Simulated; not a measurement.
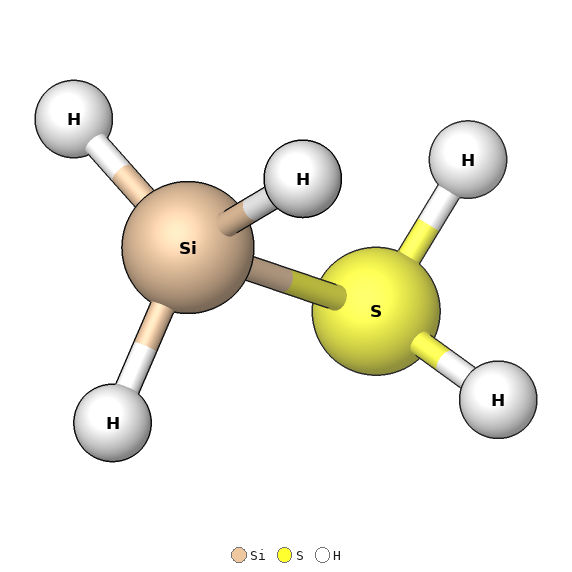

State: charge +1, singlet. The computed structure is the end point of a PBE0-D4/def2-TZVP optimisation. No frequency run is at hand to confirm it as a minimum. Properties computed with RKS PBE0-D4/def2-TZVPP.

Computed properties:

The species is H₅SSi⁺ (`[SiH3][SH2+]`).
- HOMO energy (Kohn–Sham orbital): −15.45 eV
- LUMO energy (Kohn–Sham orbital): −6.11 eV
- HOMO–LUMO gap: 9.34 eV
- dispersion correction: −7.3 kJ/mol

The PBE0-D4/def2-TZVPP run behind this (7 atoms in its input) took 1.6 s of wall time on 2 threads of Arm Neoverse V1. The host was shared, and the program was a development build.
